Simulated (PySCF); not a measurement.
Consider C$_{5}$H$_{11}$NOSi$_{2}$.

```yaml
atoms:
  - { symbol: C, position_ang: [3.9270, -0.6953, 1.4420] }
  - { symbol: C, position_ang: [2.5881, -0.7132, 0.8954] }
  - { symbol: C, position_ang: [1.4744, -0.7338, 0.4390] }
  - { symbol: Si, position_ang: [-0.2377, -0.7348, -0.2479] }
  - { symbol: O, position_ang: [-0.4543, -2.2637, -0.7812] }
  - { symbol: C, position_ang: [-1.5482, -0.0492, 0.9498] }
  - { symbol: C, position_ang: [-2.5372, 0.8334, 0.1757] }
  - { symbol: Si, position_ang: [-1.6128, 1.6952, -1.2457] }
  - { symbol: N, position_ang: [-0.4552, 0.4427, -1.5118] }
  - { symbol: H, position_ang: [4.4292, 0.2319, 1.1666] }
  - { symbol: H, position_ang: [4.4992, -1.5373, 1.0530] }
  - { symbol: H, position_ang: [3.8865, -0.7664, 2.5288] }
  - { symbol: H, position_ang: [-1.2455, -2.4927, -1.2617] }
  - { symbol: H, position_ang: [-2.0771, -0.8322, 1.4963] }
  - { symbol: H, position_ang: [-1.0468, 0.5604, 1.7024] }
  - { symbol: H, position_ang: [-3.0344, 1.5336, 0.8479] }
  - { symbol: H, position_ang: [-3.3251, 0.2053, -0.2461] }
  - { symbol: H, position_ang: [-0.9981, 2.9659, -0.8386] }
  - { symbol: H, position_ang: [-2.4249, 1.8753, -2.4545] }
  - { symbol: H, position_ang: [0.1878, 0.4855, -2.2821] }
```

Geometry: GFN2-xTB.

Method: PBE0/pcSseg-1, SCF density, gas phase, non-relativistic (PySCF 2.14.0).

Question: Predict the electron density and electron localisation function between the atoms.

Answer: C–C (1.20 Å): ρ is about 2.7 e/Å³ halfway; the ELF peaks at about 0.85 between the atoms: a short, multiple covalent bond.
Si–O (1.63 Å): the density is about 1.2 e/Å³ at the midpoint; the ELF peaks at about 0.85 between the atoms; a shared but strongly polarised pair.
C–Si (1.84 Å): ρ at the midpoint is about 0.95 e/Å³; the ELF peaks at about 0.95 between the atoms, as expected for a shared electron pair.
O–H (0.95 Å): ρ at the midpoint is about 3.7 e/Å³; the ELF climbs to about 1 towards the hydrogen, as it does in any bond to H: an ordinary covalent bond to hydrogen.

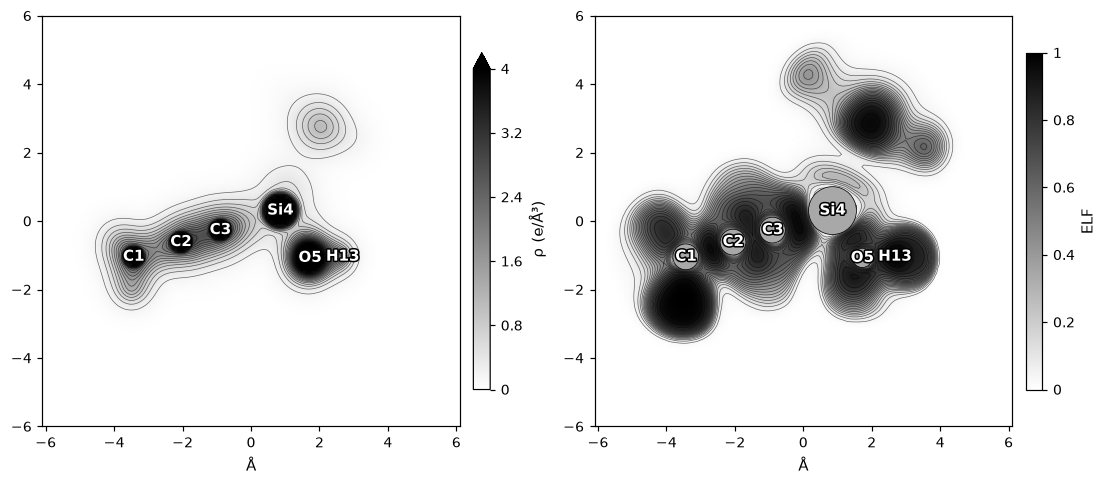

Computed electron density and electron localisation function on the plane of atoms C3, Si4 and O5, in this order. Grey discs cover the atomic cores in the ELF map. 

Timing: the PBE0/pcSseg-1 NMR shielding run behind this (20 atoms in its input) took 1.8 min on one thread of Arm Neoverse N1, with a peak memory of 1.1 GiB. The host was shared with other jobs, which can slow a run.
